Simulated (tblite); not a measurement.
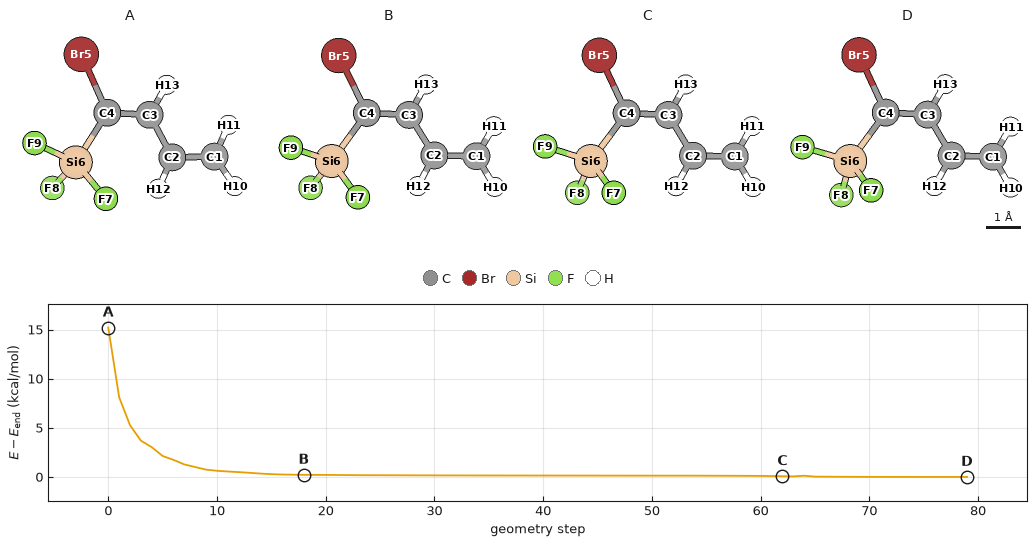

Frames of a relaxation of C4H4BrF3Si, marked on the history of the run. A ball-and-stick model, seen from a free direction.

Computed with GFN2-xTB geometry optimisation, gas phase (tblite 0.8.0). 

### What happens along the run?

The energy falls by 15.2 kcal/mol in 79 geometry steps. The largest move after the best rigid fit is that of F7, 0.54 Å. Largest moves by element: F 0.54 Å, Br 0.23 Å, H 0.21 Å, C 0.14 Å, Si 0.12 Å. Some distances before and after: Si6–F9 1.697 → 1.579 Å, Si6–F7 1.682 → 1.587 Å, Si6–F8 1.675 → 1.587 Å, C4–Si6 1.838 → 1.868 Å. Bond angles that change, for instance: C3–C2–H12 125.3° → 117.0°, C4–Si6–F9 105.3° → 113.4°, C1–C2–C3 116.6° → 122.6°. Among other motions, groups turn about C4–Si6 by about 20°. Cost: 1.1 s on 1 thread of Arm Neoverse N1, with other jobs on the host. From step 0 to 18: F7 moves most (0.22 Å), energy −15.0 kcal/mol. From step 18 to 62: F9 moves most (0.30 Å), energy −0.15 kcal/mol. From step 62 to 79: F8 moves most (0.17 Å), energy −0.07 kcal/mol.
